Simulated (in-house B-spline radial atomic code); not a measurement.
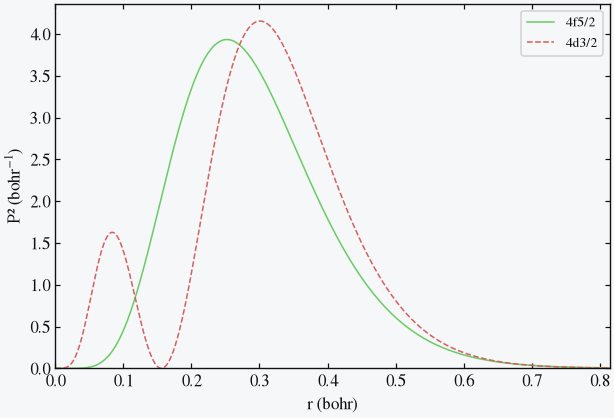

System: the Np⁴⁵⁺ ion, configuration [Kr] 4d9 4f3 (4d3/2: 4, 4d5/2: 5, 4f5/2: 1.2857, 4f7/2: 1.7143). Computed with an in-house B-spline radial code: Dirac-Hartree-Fock, average of configuration, Fermi nucleus, basis-set limit.

```
Z = 93
electrons = 48.0
configuration = 1s2 2s2 2p6 3s2 3p6 3d10 4s2 4p6 4d-4 4d+5 4f3
hamiltonian = dirac
method = hf
spin_polarised = False
nucleus = fermi
rms_radius = 5.743554869145866
mass_number = 237
atomic_mass = 237.04817164
speed_of_light = 137.035999084
```

The plot shows the radial probability densities P² (large components) of 4f5/2 and 4d3/2.

What does the plot show?

4f5/2: outer maximum at 0.252 bohr, ⟨r⟩ = 0.294 bohr, 0 nodes, eigenvalue −2226 eV; 4d3/2: outer maximum at 0.300 bohr, ⟨r⟩ = 0.313 bohr, 1 node, eigenvalue −2589 eV.

Timing: the calculation behind this took 0.76 s of wall time on one thread (processor not recorded).
